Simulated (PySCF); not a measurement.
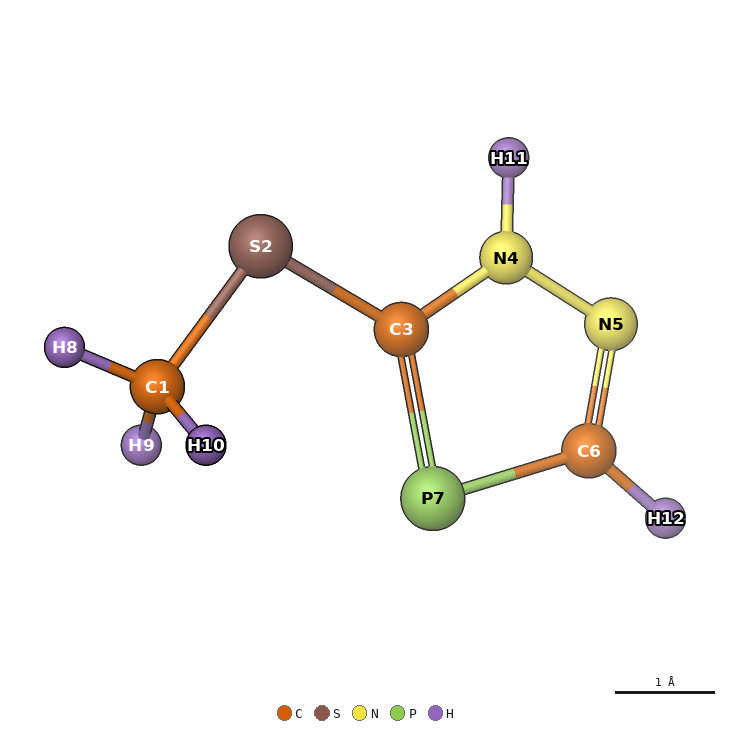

Orthographic view. Depth is shown by fading: the farther an atom, the more it takes the colour of the background. Geometry: an end point of a reaction path computed with GFN2-xTB.

Write a MOL file (V2000) with the atoms in numerical order, bonds sorted by atom number with the orders drawn, and coordinates in the frame of the picture: x right, y up, z towards the viewer, origin at the mean position.

```
C3H5N2PS
                    3D

 12 12  0  0  0  0  0  0  0  0999 V2000
   -2.2400   -0.2000    0.8700 C   0  0  0  0  0  0  0  0  0  0  0  0
   -1.1900    1.2300    0.4600 S   0  0  0  0  0  0  0  0  0  0  0  0
    0.2300    0.3800   -0.0900 C   0  0  0  0  0  0  0  0  0  0  0  0
    1.2900    1.1100   -0.5000 N   0  0  0  0  0  0  0  0  0  0  0  0
    2.3500    0.4400   -0.9100 N   0  0  0  0  0  0  0  0  0  0  0  0
    2.1300   -0.8500   -0.8200 C   0  0  0  0  0  0  0  0  0  0  0  0
    0.5500   -1.3300   -0.2100 P   0  0  0  0  0  0  0  0  0  0  0  0
   -3.1800    0.2000    1.2400 H   0  0  0  0  0  0  0  0  0  0  0  0
   -2.4000   -0.7900   -0.0300 H   0  0  0  0  0  0  0  0  0  0  0  0
   -1.7500   -0.7900    1.6300 H   0  0  0  0  0  0  0  0  0  0  0  0
    1.3200    2.1200   -0.5100 H   0  0  0  0  0  0  0  0  0  0  0  0
    2.9000   -1.5300   -1.1200 H   0  0  0  0  0  0  0  0  0  0  0  0
  1  2  1  0
  1  8  1  0
  1  9  1  0
  1 10  1  0
  2  3  1  0
  3  4  1  0
  3  7  2  0
  4  5  1  0
  4 11  1  0
  5  6  2  0
  6  7  1  0
  6 12  1  0
M  END
```

Time and hardware: the PBE0/pcSseg-1 NMR shielding run behind this (12 atoms in its input) took 44 s of wall time on one thread (processor not recorded).
